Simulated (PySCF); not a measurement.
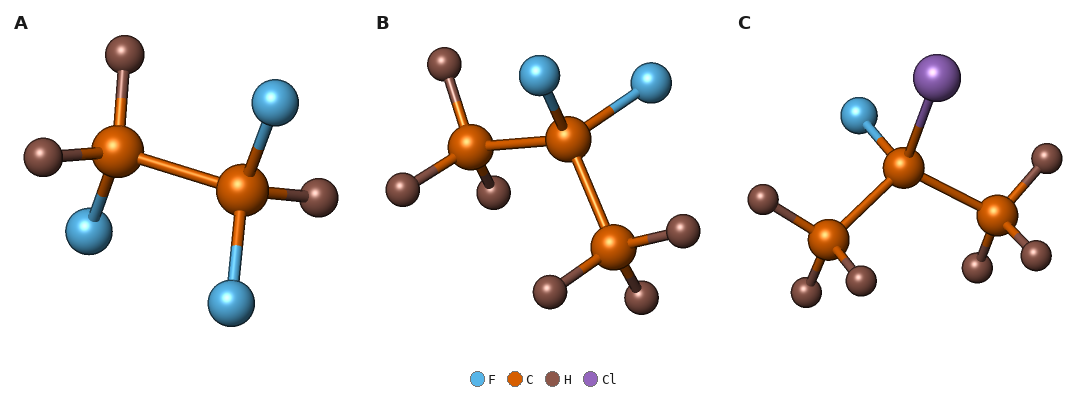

Simulated data, not a measurement (program: PySCF).

Match each picture to its SMILES.
(1) CC(C)(F)Cl
(2) CC(C)(F)F
(3) FCC(F)F

Answer. A is (3), B is (2), C is (1).

Cost: 3 timed runs behind this (inputs of 8 to 11 atoms) took 57 to 89 s of wall time each, on one thread of various AMD EPYC and Intel Xeon processors. The hosts were shared with other jobs, which can slow a run.
